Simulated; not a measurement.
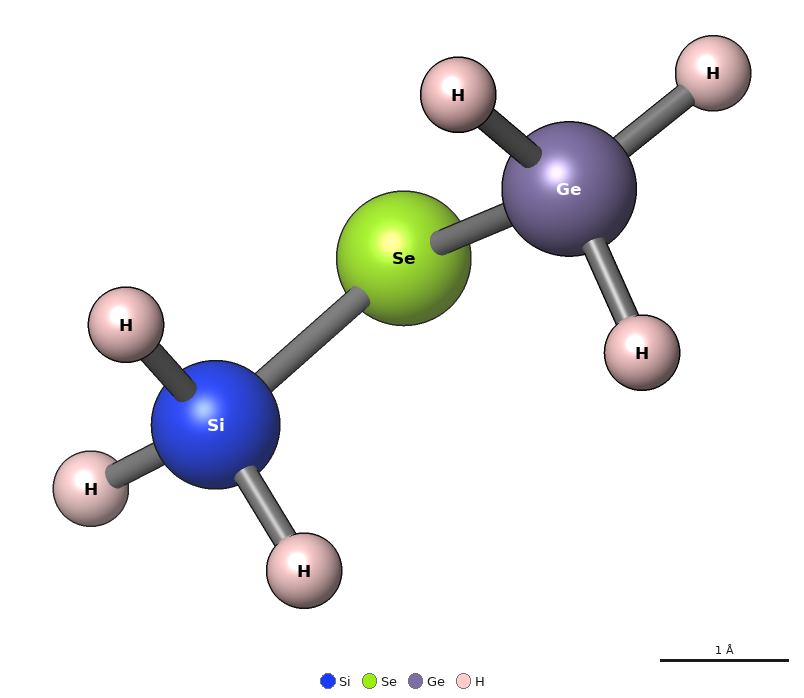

Starting geometry of the run.

Input file:

```yaml
crystal:
  periodic: [false, false, false]
  atoms:
    - {symbol: Si, position_ang: [-0.754887, 0.820513, -1.278457]}
    - {symbol: Se, position_ang: [1.367826, 0.708894, -0.472323]}
    - {symbol: Ge, position_ang: [0.847253, -0.801662, 1.261183]}
    - {symbol: H, position_ang: [-1.226756, -0.517818, -1.718716]}
    - {symbol: H, position_ang: [-0.718402, 1.749371, -2.434148]}
    - {symbol: H, position_ang: [-1.689694, 1.335012, -0.244475]}
    - {symbol: H, position_ang: [0.279276, -2.099036, 0.665964]}
    - {symbol: H, position_ang: [2.166349, -1.072089, 1.994083]}
    - {symbol: H, position_ang: [-0.182566, -0.169484, 2.209789]}
basis:
  gaussian: {orbitals: def2-SVP}
hamiltonian: {xc: {name: PBE}, dispersion: d3bjatm}
md: {timestep: 0.5 fs, n_steps: 50, ensemble: nve, temperature: 1500, initial_velocities: maxwell_boltzmann, seed: 865}
```

Command:

```sh
dft run in.yaml --threads 4 --pin off --events-out ev --progress --plain --max-ram 10444MiB
```

Result (its end):

```
mean field -129802.87646954 eV, -4770.1677267060 hartree, gradient 1.0e-5 eV, S^2 0.000000; 1 other end points of the search recorded, 0 dependent functions left out
the calculation of the forces begins
reference -129802.87650697 eV, -4770.1677280813 hartree; 43, 43 occupied and 69, 69 virtual orbitals, 1241 factors
md step    50: t =    25.00 fs  T =   659.0 K  F+E_penalty+E_count = -129803.09479556 eV  E_kin = 0.596241 eV  conserved = -129802.49855489 eV  (27 SCF iters)
Total energy: -129803.09483298 eV, -4770.1757514144 hartree
Atom 0 at    -0.705401     0.791129    -1.228783 Å, force    -3.838918     0.516198    -0.946881 eV/Å
Atom 1 at     1.372204     0.725412    -0.485358 Å, force     1.008773    -0.273038     0.140568 eV/Å
Atom 2 at     0.833856    -0.804729     1.251192 Å, force     0.151712    -0.325845     1.939798 eV/Å
Atom 3 at    -1.503689    -0.417157    -1.778700 Å, force     0.871690    -0.152591     0.424267 eV/Å
Atom 4 at    -0.882712     1.601661    -2.607719 Å, force     0.517002    -0.138294     1.422379 eV/Å
Atom 5 at    -1.837402     1.203531    -0.073259 Å, force     1.466469    -0.055354    -1.164023 eV/Å
Atom 6 at     0.133260    -2.154978     0.871407 Å, force     0.262442     0.232663    -0.325591 eV/Å
Atom 7 at     2.179466    -1.145629     2.158812 Å, force    -0.974333     0.358637    -0.942299 eV/Å
Atom 8 at    -0.217158    -0.115879     2.259037 Å, force     0.535164    -0.162377    -0.548219 eV/Å
Dipole moment:     0.106205    -0.122598     0.122603 e Å
```

The calculation finished and met its thresholds.

The run behind this (9 atoms in its input) needed 37 s of wall time on 4 threads of Intel Xeon Platinum 8581C. The host was shared with other jobs. The program was a development build.
